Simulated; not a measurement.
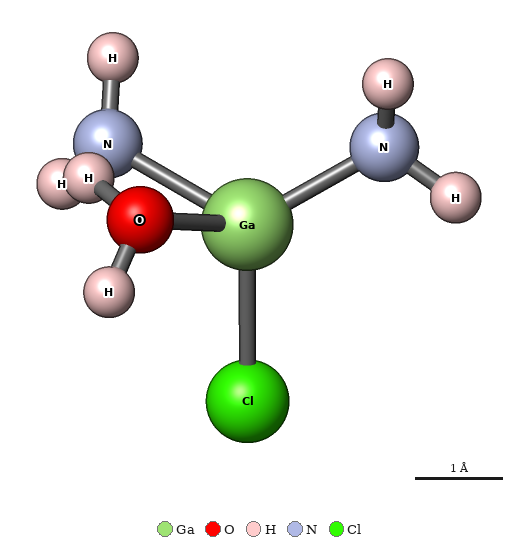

Figure 1. The starting structure (ball-and-stick view, seen at a tilt). Sticks mark near contacts.

Run report: GaN$_{2}$H$_{6}$ClO, molecular dynamics (part 1 of 3)

The run: molecular dynamics of GaN$_{2}$H$_{6}$ClO. Method and program: RKS PBE0/def2-SVP.

It belongs to a series of runs on one base structure; here: dynamics from the highest image of the converged band.

### Input file
```yaml
crystal:
  periodic: [false, false, false]
  atoms:
    - { symbol: Ga, position_ang: [0.178668, 0.579805, -0.120339] }
    - { symbol: O, position_ang: [-0.142765, -0.097331, 1.742347] }
    - { symbol: H, position_ang: [-0.989687, -0.521279, 1.924053] }
    - { symbol: "N", position_ang: [1.753169, 0.092754, -0.912542] }
    - { symbol: H, position_ang: [2.506892, -0.191078, -0.293694] }
    - { symbol: H, position_ang: [1.675144, -0.587585, -1.662431] }
    - { symbol: Cl, position_ang: [-1.680915, 0.346227, -1.223664] }
    - { symbol: "N", position_ang: [0.092288, 2.15823, 1.030128] }
    - { symbol: H, position_ang: [0.934843, 2.711539, 1.175037] }
    - { symbol: H, position_ang: [-0.678092, 2.79597, 0.837601] }
    - { symbol: H, position_ang: [-0.158244, 1.071348, 1.823904] }
basis:
  gaussian: { orbitals: def2-SVP }
hamiltonian:
  xc: pbe0
md:
  timestep: 0.5
  n_steps: 200
  ensemble: nve
  temperature: 300.0
  initial_velocities: maxwell_boltzmann
  seed: 5959
```

Hardware: 4 threads of AMD EPYC (Zen 5), 24 GiB of memory available, shared host.

Command:
```bash
dft run input.yaml --threads 4 --pin off --max-ram 5120MiB --backend cpu --events-out ev --progress --plain --runs-dir out
```

### Output
```
Engine: dft, x86_64-unknown-linux-gnu
Functional definition: PBE0
  parameter a = 0.25
  parameter kappa = 0.804
  parameter beta = 0.06672455060314922
  exchange = (1 - a)*pbe_x(kappa = kappa, mu = beta*pi^2/3) + a*exact_x
  correlation = pbe_c(beta = beta)
1287 factors; integrals over basis functions are off by at most 3.7e-4 eV
mean field evaluation 1: about -69985.4858 eV, gradient 8.0e1 eV
mean field evaluation 2: about -69972.2396 eV, gradient 1.1e2 eV
mean field evaluation 4: about -69997.4731 eV, gradient 4.6e0 eV
mean field evaluation 8: about -69997.5350 eV, gradient 3.8e-2 eV
mean field evaluation 16: about -69997.5350 eV, gradient 1.4e-5 eV
mean field -69997.53499692 eV, -2572.3619651035 hartree, gradient 1.4e-5 eV, S^2 0.000000; 0 other end points of the search recorded, 0 dependent functions left out
the calculation of the forces begins
reference -69997.53502687 eV, -2572.3619662043 hartree; 38, 38 occupied and 84, 84 virtual orbitals, 1287 factors
md step     0: t =     0.00 fs  T =   300.0 K  F+E_penalty+E_count = -69997.53499692 eV  E_kin = 0.349002 eV  conserved = -69997.18599492 eV  (27 SCF iters)
these checks for a lower state are left out or cut short: starts, cluster_reference, orbital_swaps, neighbouring_geometries, increment
1287 factors; integrals over basis functions are off by at most 3.8e-4 eV
mean field -69997.53205254 eV, -2572.3618568994 hartree, gradient 7.0e-6 eV, S^2 0.000000; 0 other end points of the search recorded, 0 dependent functions left out
the calculation of the forces begins
reference -69997.53208249 eV, -2572.3618580002 hartree; 38, 38 occupied and 84, 84 virtual orbitals, 1287 factors
md step     1: t =     0.50 fs  T =   297.5 K  F+E_penalty+E_count = -69997.53205254 eV  E_kin = 0.346132 eV  conserved = -69997.18592039 eV  (31 SCF iters)
[... from here on the SCF iterations and repeated set-up lines of each step are left out, up to the last step ...]
md step     2: t =     1.00 fs  T =   291.6 K  F+E_penalty+E_count = -69997.52494223 eV  E_kin = 0.339198 eV  conserved = -69997.18574405 eV  (31 SCF iters)
md step     3: t =     1.50 fs  T =   284.4 K  F+E_penalty+E_count = -69997.51638372 eV  E_kin = 0.330835 eV  conserved = -69997.18554893 eV  (30 SCF iters)
md step     4: t =     2.00 fs  T =   278.5 K  F+E_penalty+E_count = -69997.50939948 eV  E_kin = 0.323966 eV  conserved = -69997.18543349 eV  (30 SCF iters)
md step     5: t =     2.50 fs  T =   275.4 K  F+E_penalty+E_count = -69997.50580722 eV  E_kin = 0.320349 eV  conserved = -69997.18545789 eV  (29 SCF iters)
md step     6: t =     3.00 fs  T =   274.8 K  F+E_penalty+E_count = -69997.50531289 eV  E_kin = 0.319707 eV  conserved = -69997.18560612 eV  (29 SCF iters)
md step     7: t =     3.50 fs  T =   275.0 K  F+E_penalty+E_count = -69997.50575157 eV  E_kin = 0.319953 eV  conserved = -69997.18579815 eV  (29 SCF iters)
md step     8: t =     4.00 fs  T =   273.7 K  F+E_penalty+E_count = -69997.50429981 eV  E_kin = 0.318360 eV  conserved = -69997.18593959 eV  (29 SCF iters)
md step     9: t =     4.50 fs  T =   269.0 K  F+E_penalty+E_count = -69997.49891963 eV  E_kin = 0.312948 eV  conserved = -69997.18597184 eV  (29 SCF iters)
md step    10: t =     5.00 fs  T =   260.8 K  F+E_penalty+E_count = -69997.48927377 eV  E_kin = 0.303382 eV  conserved = -69997.18589174 eV  (29 SCF iters)
md step    11: t =     5.50 fs  T =   250.2 K  F+E_penalty+E_count = -69997.47678910 eV  E_kin = 0.291049 eV  conserved = -69997.18573983 eV  (30 SCF iters)
md step    12: t =     6.00 fs  T =   239.4 K  F+E_penalty+E_count = -69997.46402563 eV  E_kin = 0.278451 eV  conserved = -69997.18557440 eV  (29 SCF iters)
md step    13: t =     6.50 fs  T =   230.6 K  F+E_penalty+E_count = -69997.45374160 eV  E_kin = 0.268292 eV  conserved = -69997.18544966 eV  (29 SCF iters)
md step    14: t =     7.00 fs  T =   225.7 K  F+E_penalty+E_count = -69997.44800913 eV  E_kin = 0.262605 eV  conserved = -69997.18540398 eV  (30 SCF iters)
md step    15: t =     7.50 fs  T =   225.3 K  F+E_penalty+E_count = -69997.44759272 eV  E_kin = 0.262140 eV  conserved = -69997.18545308 eV  (30 SCF iters)
md step    16: t =     8.00 fs  T =   228.8 K  F+E_penalty+E_count = -69997.45170907 eV  E_kin = 0.266124 eV  conserved = -69997.18558514 eV  (30 SCF iters)
md step    17: t =     8.50 fs  T =   234.2 K  F+E_penalty+E_count = -69997.45825090 eV  E_kin = 0.272494 eV  conserved = -69997.18575735 eV  (30 SCF iters)
md step    18: t =     9.00 fs  T =   239.5 K  F+E_penalty+E_count = -69997.46449782 eV  E_kin = 0.278593 eV  conserved = -69997.18590433 eV  (28 SCF iters)
md step    19: t =     9.50 fs  T =   242.6 K  F+E_penalty+E_count = -69997.46814628 eV  E_kin = 0.282181 eV  conserved = -69997.18596576 eV  (28 SCF iters)
md step    20: t =    10.00 fs  T =   242.7 K  F+E_penalty+E_count = -69997.46823303 eV  E_kin = 0.282313 eV  conserved = -69997.18591986 eV  (28 SCF iters)
md step    21: t =    10.50 fs  T =   240.4 K  F+E_penalty+E_count = -69997.46544745 eV  E_kin = 0.279646 eV  conserved = -69997.18580100 eV  (28 SCF iters)
md step    22: t =    11.00 fs  T =   237.2 K  F+E_penalty+E_count = -69997.46159363 eV  E_kin = 0.275912 eV  conserved = -69997.18568210 eV  (31 SCF iters)
md step    23: t =    11.50 fs  T =   234.5 K  F+E_penalty+E_count = -69997.45848427 eV  E_kin = 0.272855 eV  conserved = -69997.18562880 eV  (31 SCF iters)
md step    24: t =    12.00 fs  T =   233.2 K  F+E_penalty+E_count = -69997.45695100 eV  E_kin = 0.271293 eV  conserved = -69997.18565774 eV  (31 SCF iters)
md step    25: t =    12.50 fs  T =   232.8 K  F+E_penalty+E_count = -69997.45659036 eV  E_kin = 0.270861 eV  conserved = -69997.18572905 eV  (28 SCF iters)
md step    26: t =    13.00 fs  T =   232.6 K  F+E_penalty+E_count = -69997.45635097 eV  E_kin = 0.270572 eV  conserved = -69997.18577945 eV  (28 SCF iters)
md step    27: t =    13.50 fs  T =   231.9 K  F+E_penalty+E_count = -69997.45548729 eV  E_kin = 0.269722 eV  conserved = -69997.18576559 eV  (28 SCF iters)
md step    28: t =    14.00 fs  T =   230.8 K  F+E_penalty+E_count = -69997.45422034 eV  E_kin = 0.268530 eV  conserved = -69997.18569008 eV  (28 SCF iters)
md step    29: t =    14.50 fs  T =   230.5 K  F+E_penalty+E_count = -69997.45371095 eV  E_kin = 0.268115 eV  conserved = -69997.18559572 eV  (28 SCF iters)
md step    30: t =    15.00 fs  T =   232.0 K  F+E_penalty+E_count = -69997.45541893 eV  E_kin = 0.269880 eV  conserved = -69997.18553854 eV  (30 SCF iters)
md step    31: t =    15.50 fs  T =   236.1 K  F+E_penalty+E_count = -69997.46025238 eV  E_kin = 0.274695 eV  conserved = -69997.18555696 eV  (30 SCF iters)
md step    32: t =    16.00 fs  T =   242.7 K  F+E_penalty+E_count = -69997.46798136 eV  E_kin = 0.282331 eV  conserved = -69997.18565073 eV  (30 SCF iters)
md step    33: t =    16.50 fs  T =   250.5 K  F+E_penalty+E_count = -69997.47724093 eV  E_kin = 0.291463 eV  conserved = -69997.18577801 eV  (30 SCF iters)
md step    34: t =    17.00 fs  T =   258.1 K  F+E_penalty+E_count = -69997.48616978 eV  E_kin = 0.300296 eV  conserved = -69997.18587333 eV  (30 SCF iters)
md step    35: t =    17.50 fs  T =   264.3 K  F+E_penalty+E_count = -69997.49340363 eV  E_kin = 0.307522 eV  conserved = -69997.18588120 eV  (30 SCF iters)
md step    36: t =    18.00 fs  T =   269.1 K  F+E_penalty+E_count = -69997.49889481 eV  E_kin = 0.313101 eV  conserved = -69997.18579334 eV  (30 SCF iters)
md step    37: t =    18.50 fs  T =   273.7 K  F+E_penalty+E_count = -69997.50402524 eV  E_kin = 0.318367 eV  conserved = -69997.18565803 eV  (30 SCF iters)
md step    38: t =    19.00 fs  T =   279.6 K  F+E_penalty+E_count = -69997.51087139 eV  E_kin = 0.325318 eV  conserved = -69997.18555307 eV  (28 SCF iters)
md step    39: t =    19.50 fs  T =   288.4 K  F+E_penalty+E_count = -69997.52103137 eV  E_kin = 0.335493 eV  conserved = -69997.18553803 eV  (30 SCF iters)
md step    40: t =    20.00 fs  T =   300.1 K  F+E_penalty+E_count = -69997.53470717 eV  E_kin = 0.349081 eV  conserved = -69997.18562599 eV  (30 SCF iters)
md step    41: t =    20.50 fs  T =   313.5 K  F+E_penalty+E_count = -69997.55048484 eV  E_kin = 0.364698 eV  conserved = -69997.18578693 eV  (31 SCF iters)
md step    42: t =    21.00 fs  T =   326.5 K  F+E_penalty+E_count = -69997.56579730 eV  E_kin = 0.379832 eV  conserved = -69997.18596567 eV  (30 SCF iters)
md step    43: t =    21.50 fs  T =   336.7 K  F+E_penalty+E_count = -69997.57780200 eV  E_kin = 0.391702 eV  conserved = -69997.18609997 eV  (30 SCF iters)
md step    44: t =    22.00 fs  T =   342.3 K  F+E_penalty+E_count = -69997.58437181 eV  E_kin = 0.398232 eV  conserved = -69997.18614025 eV  (30 SCF iters)
md step    45: t =    22.50 fs  T =   342.8 K  F+E_penalty+E_count = -69997.58488067 eV  E_kin = 0.398812 eV  conserved = -69997.18606845 eV  (31 SCF iters)
md step    46: t =    23.00 fs  T =   339.2 K  F+E_penalty+E_count = -69997.58047753 eV  E_kin = 0.394568 eV  conserved = -69997.18590919 eV  (31 SCF iters)
md step    47: t =    23.50 fs  T =   333.5 K  F+E_penalty+E_count = -69997.57369161 eV  E_kin = 0.387970 eV  conserved = -69997.18572201 eV  (31 SCF iters)
md step    48: t =    24.00 fs  T =   328.3 K  F+E_penalty+E_count = -69997.56749388 eV  E_kin = 0.381915 eV  conserved = -69997.18557852 eV  (30 SCF iters)
md step    49: t =    24.50 fs  T =   325.5 K  F+E_penalty+E_count = -69997.56416850 eV  E_kin = 0.378632 eV  conserved = -69997.18553610 eV  (29 SCF iters)
md step    50: t =    25.00 fs  T =   325.6 K  F+E_penalty+E_count = -69997.56441363 eV  E_kin = 0.378797 eV  conserved = -69997.18561696 eV  (29 SCF iters)
md step    51: t =    25.50 fs  T =   327.7 K  F+E_penalty+E_count = -69997.56700811 eV  E_kin = 0.381212 eV  conserved = -69997.18579588 eV  (29 SCF iters)
md step    52: t =    26.00 fs  T =   329.4 K  F+E_penalty+E_count = -69997.56922107 eV  E_kin = 0.383217 eV  conserved = -69997.18600429 eV  (30 SCF iters)
md step    53: t =    26.50 fs  T =   328.2 K  F+E_penalty+E_count = -69997.56790772 eV  E_kin = 0.381760 eV  conserved = -69997.18614787 eV  (30 SCF iters)
md step    54: t =    27.00 fs  T =   322.2 K  F+E_penalty+E_count = -69997.56097009 eV  E_kin = 0.374824 eV  conserved = -69997.18614617 eV  (31 SCF iters)
md step    55: t =    27.50 fs  T =   311.7 K  F+E_penalty+E_count = -69997.54856974 eV  E_kin = 0.362591 eV  conserved = -69997.18597915 eV  (31 SCF iters)
md step    56: t =    28.00 fs  T =   298.9 K  F+E_penalty+E_count = -69997.53338695 eV  E_kin = 0.347673 eV  conserved = -69997.18571443 eV  (31 SCF iters)
md step    57: t =    28.50 fs  T =   287.2 K  F+E_penalty+E_count = -69997.51954918 eV  E_kin = 0.334066 eV  conserved = -69997.18548336 eV  (28 SCF iters)
md step    58: t =    29.00 fs  T =   279.6 K  F+E_penalty+E_count = -69997.51062311 eV  E_kin = 0.325217 eV  conserved = -69997.18540635 eV  (31 SCF iters)
md step    59: t =    29.50 fs  T =   277.0 K  F+E_penalty+E_count = -69997.50778733 eV  E_kin = 0.322268 eV  conserved = -69997.18551947 eV  (31 SCF iters)
md step    60: t =    30.00 fs  T =   278.1 K  F+E_penalty+E_count = -69997.50927602 eV  E_kin = 0.323517 eV  conserved = -69997.18575889 eV  (31 SCF iters)
md step    61: t =    30.50 fs  T =   279.7 K  F+E_penalty+E_count = -69997.51134127 eV  E_kin = 0.325335 eV  conserved = -69997.18600636 eV  (31 SCF iters)
md step    62: t =    31.00 fs  T =   278.4 K  F+E_penalty+E_count = -69997.51006467 eV  E_kin = 0.323909 eV  conserved = -69997.18615550 eV  (31 SCF iters)
md step    63: t =    31.50 fs  T =   272.4 K  F+E_penalty+E_count = -69997.50302952 eV  E_kin = 0.316875 eV  conserved = -69997.18615417 eV  (31 SCF iters)
md step    64: t =    32.00 fs  T =   261.4 K  F+E_penalty+E_count = -69997.49016743 eV  E_kin = 0.304153 eV  conserved = -69997.18601471 eV  (31 SCF iters)
md step    65: t =    32.50 fs  T =   247.4 K  F+E_penalty+E_count = -69997.47359217 eV  E_kin = 0.287793 eV  conserved = -69997.18579952 eV  (31 SCF iters)
md step    66: t =    33.00 fs  T =   233.0 K  F+E_penalty+E_count = -69997.45664279 eV  E_kin = 0.271052 eV  conserved = -69997.18559088 eV  (31 SCF iters)
md step    67: t =    33.50 fs  T =   221.0 K  F+E_penalty+E_count = -69997.44258492 eV  E_kin = 0.257122 eV  conserved = -69997.18546292 eV  (25 SCF iters)
md step    68: t =    34.00 fs  T =   213.2 K  F+E_penalty+E_count = -69997.43343260 eV  E_kin = 0.247973 eV  conserved = -69997.18545969 eV  (25 SCF iters)
md step    69: t =    34.50 fs  T =   209.5 K  F+E_penalty+E_count = -69997.42924952 eV  E_kin = 0.243667 eV  conserved = -69997.18558295 eV  (25 SCF iters)
md step    70: t =    35.00 fs  T =   208.3 K  F+E_penalty+E_count = -69997.42813073 eV  E_kin = 0.242341 eV  conserved = -69997.18578959 eV  (31 SCF iters)
md step    71: t =    35.50 fs  T =   207.1 K  F+E_penalty+E_count = -69997.42690648 eV  E_kin = 0.240909 eV  conserved = -69997.18599776 eV  (31 SCF iters)
md step    72: t =    36.00 fs  T =   203.2 K  F+E_penalty+E_count = -69997.42244280 eV  E_kin = 0.236334 eV  conserved = -69997.18610878 eV  (31 SCF iters)
md step    73: t =    36.50 fs  T =   195.2 K  F+E_penalty+E_count = -69997.41317281 eV  E_kin = 0.227125 eV  conserved = -69997.18604750 eV  (31 SCF iters)
md step    74: t =    37.00 fs  T =   184.3 K  F+E_penalty+E_count = -69997.40020860 eV  E_kin = 0.214394 eV  conserved = -69997.18581430 eV  (31 SCF iters)
md step    75: t =    37.50 fs  T =   173.4 K  F+E_penalty+E_count = -69997.38725996 eV  E_kin = 0.201748 eV  conserved = -69997.18551238 eV  (25 SCF iters)
md step    76: t =    38.00 fs  T =   166.5 K  F+E_penalty+E_count = -69997.37901720 eV  E_kin = 0.193714 eV  conserved = -69997.18530359 eV  (25 SCF iters)
md step    77: t =    38.50 fs  T =   166.2 K  F+E_penalty+E_count = -69997.37869837 eV  E_kin = 0.193394 eV  conserved = -69997.18530403 eV  (28 SCF iters)
md step    78: t =    39.00 fs  T =   172.6 K  F+E_penalty+E_count = -69997.38630280 eV  E_kin = 0.200798 eV  conserved = -69997.18550434 eV  (25 SCF iters)
md step    79: t =    39.50 fs  T =   183.1 K  F+E_penalty+E_count = -69997.39873860 eV  E_kin = 0.212953 eV  conserved = -69997.18578554 eV  (31 SCF iters)
md step    80: t =    40.00 fs  T =   193.9 K  F+E_penalty+E_count = -69997.41160490 eV  E_kin = 0.225598 eV  conserved = -69997.18600726 eV  (31 SCF iters)
md step    81: t =    40.50 fs  T =   202.2 K  F+E_penalty+E_count = -69997.42135250 eV  E_kin = 0.235268 eV  conserved = -69997.18608450 eV  (31 SCF iters)
md step    82: t =    41.00 fs  T =   206.8 K  F+E_penalty+E_count = -69997.42664599 eV  E_kin = 0.240635 eV  conserved = -69997.18601138 eV  (30 SCF iters)
md step    83: t =    41.50 fs  T =   208.6 K  F+E_penalty+E_count = -69997.42851620 eV  E_kin = 0.242675 eV  conserved = -69997.18584167 eV  (30 SCF iters)
md step    84: t =    42.00 fs  T =   209.7 K  F+E_penalty+E_count = -69997.42955365 eV  E_kin = 0.243898 eV  conserved = -69997.18565576 eV  (30 SCF iters)
md step    85: t =    42.50 fs  T =   212.4 K  F+E_penalty+E_count = -69997.43265026 eV  E_kin = 0.247120 eV  conserved = -69997.18553053 eV  (30 SCF iters)
md step    86: t =    43.00 fs  T =   218.6 K  F+E_penalty+E_count = -69997.43977222 eV  E_kin = 0.254253 eV  conserved = -69997.18551877 eV  (31 SCF iters)
md step    87: t =    43.50 fs  T =   228.2 K  F+E_penalty+E_count = -69997.45111264 eV  E_kin = 0.265476 eV  conserved = -69997.18563642 eV  (31 SCF iters)
md step    88: t =    44.00 fs  T =   239.8 K  F+E_penalty+E_count = -69997.46484751 eV  E_kin = 0.278993 eV  conserved = -69997.18585426 eV  (30 SCF iters)
```
